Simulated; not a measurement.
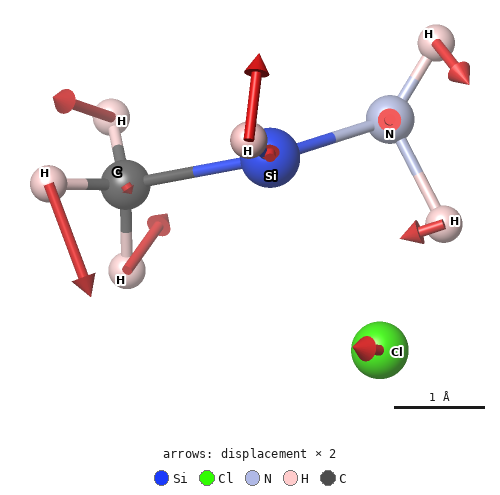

This is a constrained relaxation of CH$_{6}$ClNSi. The starting structure is drawn; red arrows show the displacements, magnified 2 times. The two geometries are superimposed by the best rigid fit.

The picture is a ball-and-stick view, seen at a tilt.

The reaction that was planned forms Cl2–H4 and breaks Si1–Cl2, N3–H4 (atoms numbered from 1 in input order).

Method: RKS PBE0-D4/def2-SVP.

Input file:
```yaml
crystal:
  periodic: [false, false, false]
  atoms:
    - {symbol: Si, position_ang: [-0.301200, 0.218000, -0.478200]}
    - {symbol: Cl, position_ang: [2.074300, 0.646800, -1.085000]}
    - {symbol: N, position_ang: [0.124800, -1.301100, -1.029500]}
    - {symbol: H, position_ang: [1.347200, -0.921500, -1.404500]}
    - {symbol: H, position_ang: [-0.964500, 1.293700, -1.214800]}
    - {symbol: C, position_ang: [-0.452400, 0.479700, 1.393300]}
    - {symbol: H, position_ang: [-0.392500, -1.997700, -1.536200]}
    - {symbol: H, position_ang: [-0.966500, -0.355500, 1.861000]}
    - {symbol: H, position_ang: [-0.998600, 1.387200, 1.641000]}
    - {symbol: H, position_ang: [0.529300, 0.550500, 1.852900]}
basis:
  gaussian: {orbitals: def2-SVP}
hamiltonian: {xc: pbe0, dispersion: d4}
relax: {f_tol: 0.08, max_steps: 120, escape_saddle: false, constraints: [{distance: [1, 3]}, {distance: [0, 1]}, {distance: [2, 3]}]}
```

What happened in the run?

Answer. The atom that moves furthest after the best rigid fit is H9 (0.68 Å). Largest moves by element: H 0.68 Å, Cl 0.24 Å, N 0.17 Å, Si 0.12 Å, C 0.06 Å. Some distances before and after: Si1–C6 1.896 → 1.846 Å, Si1–H5 1.463 → 1.491 Å, Si1–N3 1.671 → 1.692 Å, N3–H7 1.005 → 1.018 Å. Bond angles that change, for instance: H4–N3–H7 121.8° → 108.2°, Si1–N3–H7 131.7° → 118.6°, Si1–N3–H4 93.9° → 84.0°. Groups turn about Si1–C6 by about 45°. The optimiser took 10 steps.

Cost: the PBE0-D4/def2-SVP run behind this (10 atoms in its input) took 14 s of wall time on 4 threads (processor not recorded). The program was a development build.
